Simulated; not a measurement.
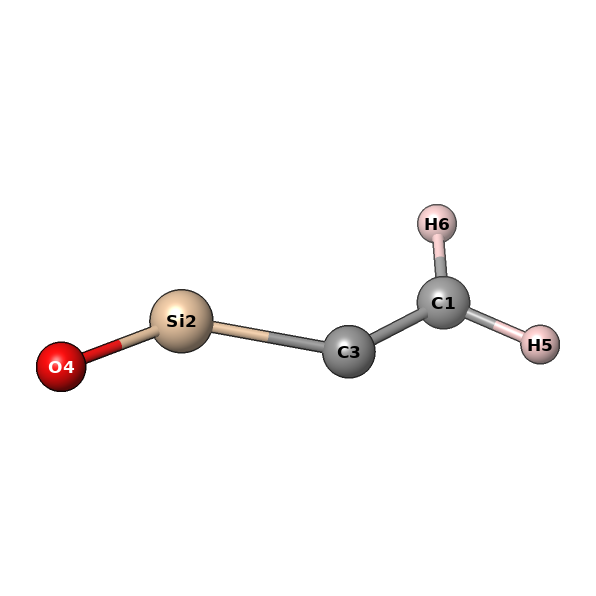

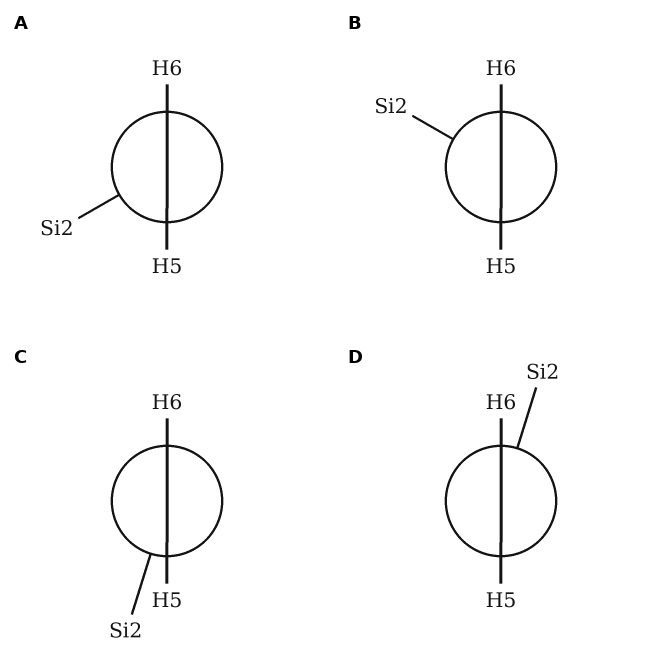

Distant atoms are faded towards the background colour. Bonds that would overlap in a projection are set slightly apart. The geometry was computed by an optimisation with PBE-D4/def2-SVP. No frequency run is at hand to confirm it as a minimum.

Q: Which Newman projection shows the view along C1–C3, with C1 in front?

A: D. The torsion angle H5–C1–C3–Si2 is 180°, antiperiplanar (anti).

Run time: the calculation behind this (6 atoms in its input) needed 11 s of wall time on 2 threads of Intel Xeon 6975P-C. The host was shared, and the program was a development build.
